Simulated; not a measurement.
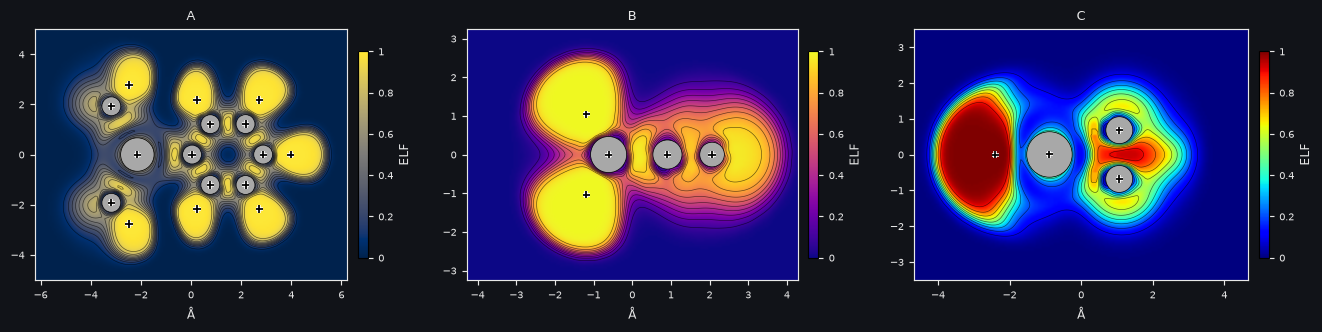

The electron localisation function of 3 systems, each on a plane through atoms (crosses mark nuclei in the plane; grey discs cover the cores).

Level of theory: RKS PBE0-D4/def2-TZVP.

System 1: CH₂BN, the molecular plane. Geometry: PBE0-D4/def2-TZVP.

```xyz
5

B     0.3042    0.5283    0.0083
H     1.4915    0.5062    0.0593
H    -0.3096    1.5455   -0.0276
C    -0.4553   -0.7900   -0.0120
N    -1.0309   -1.7900   -0.0280
```

System 2: C₈H₁₁In, the plane of atoms C11, C12 and C13. Geometry: PBE-D4/def2-SVP; core potentials replace the inner electrons of In.

```yaml
atoms:
  - { symbol: In, position_ang: [0.8067, 1.4271, -0.0031] }
  - { symbol: C, position_ang: [2.7765, 1.5083, 0.9455] }
  - { symbol: H, position_ang: [3.0123, 0.5615, 1.4687] }
  - { symbol: H, position_ang: [2.8199, 2.3437, 1.6724] }
  - { symbol: H, position_ang: [3.5516, 1.6898, 0.1734] }
  - { symbol: C, position_ang: [-0.1422, 3.1535, -0.9552] }
  - { symbol: H, position_ang: [-1.0725, 2.8641, -1.4810] }
  - { symbol: H, position_ang: [0.5524, 3.6221, -1.6806] }
  - { symbol: H, position_ang: [-0.3910, 3.9118, -0.1851] }
  - { symbol: C, position_ang: [-0.2662, -0.4713, 0.0010] }
  - { symbol: C, position_ang: [-1.5222, -0.6003, -0.6346] }
  - { symbol: C, position_ang: [-2.2159, -1.8218, -0.6350] }
  - { symbol: C, position_ang: [-1.6626, -2.9419, 0.0064] }
  - { symbol: C, position_ang: [-0.4163, -2.8362, 0.6447] }
  - { symbol: C, position_ang: [0.2725, -1.6120, 0.6387] }
  - { symbol: H, position_ang: [-1.9753, 0.2675, -1.1433] }
  - { symbol: H, position_ang: [-3.1933, -1.9016, -1.1368] }
  - { symbol: H, position_ang: [-2.2046, -3.9005, 0.0087] }
  - { symbol: H, position_ang: [0.0201, -3.7131, 1.1490] }
  - { symbol: H, position_ang: [1.2501, -1.5507, 1.1462] }
```

System 3: C₂H₅Cu, the plane of atoms Cu1, C2 and C3. Geometry: r2SCAN-D4/def2-TZVP.

```csv
atom,x (Å),y (Å),z (Å)
Cu,-0.0030,0.0045,-1.3153
C,-0.3862,0.5595,0.6386
C,0.3879,-0.5621,0.6326
H,0.0536,1.5487,0.7239
H,-1.4671,0.4992,0.7238
H,-0.0513,-1.5520,0.7129
H,1.4693,-0.5026,0.7129
H,-0.0032,0.0048,-2.8293
```

Match each panel to its system.

Panel A is system 2, C₈H₁₁In: the plane holds In, C and H. C–C (1.40 Å): the ELF peaks at about 0.95 between the atoms: localised, covalent bonding. Panel B is system 1, CH₂BN: the plane holds B, H, C and N. C–N (1.15 Å): the ELF peaks at about 0.85 between the atoms; a short, multiple covalent bond. Panel C is system 3, C₂H₅Cu: the plane holds Cu, C and H. C–C (1.36 Å): the ELF peaks at about 0.95 between the atoms, as expected for a covalent bond.

Timing: 3 timed runs behind this (PBE0-D4/def2-TZVP single point; inputs of 5 to 20 atoms) took 0.5 to 11 s of wall time each, on 4 threads of Arm Neoverse V1 or Arm Neoverse V2. Launch command of the longest: `dft run in.yaml --threads 4 --pin off --events-out ev --progress --plain --max-ram 6963MiB`. The hosts were shared with other jobs. The program was a development build.
